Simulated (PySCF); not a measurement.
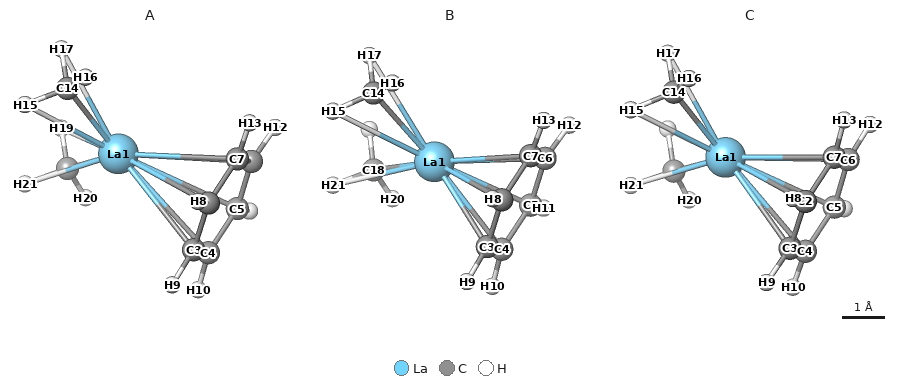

3 geometries from one relaxation of C$_{8}$H$_{12}$La (charge +1), in shuffled order. Style: ball-and-stick. Shown from a free direction.

Computed with RKS BP86, La lcecp-1-SVP with ECP46, C def2-SVP, H def2-SVP; non-relativistic Hamiltonian with scalar-relativistic core potentials; density fitting (PySCF 2.14.0). Set-up: symmetry kept (C2v).

> Put them in the order of the run, from the start to the converged end.

B, C, A. They are steps 0, 3, 15, at +1.436 eV, +0.218 eV relative to the last. After 15 geometry steps the energy has fallen by 1.436 eV. The largest force component goes from 6 to 0.01 eV/Å. La1 moves most after the best rigid fit: 0.45 Å. By element the largest moves are La 0.45 Å, H 0.26 Å, C 0.19 Å. Near-neighbour distances that change, for instance: La1–C2 2.680 → 3.237 Å, La1–C3 2.680 → 3.226 Å, La1–C14 2.546 → 2.434 Å, La1–H15 3.085 → 3.005 Å. Among the angles between lasting bonds that change: La1–C14–H16 109.5° → 117.7°, La1–C4–H10 124.4° → 117.3°, H15–C14–H17 109.5° → 105.3°.

Run time: the PySCF run behind this (21 atoms in its input) took 2.9 min of wall time on 4 threads of Arm Neoverse V2. The host was shared with other jobs, which can slow a run.
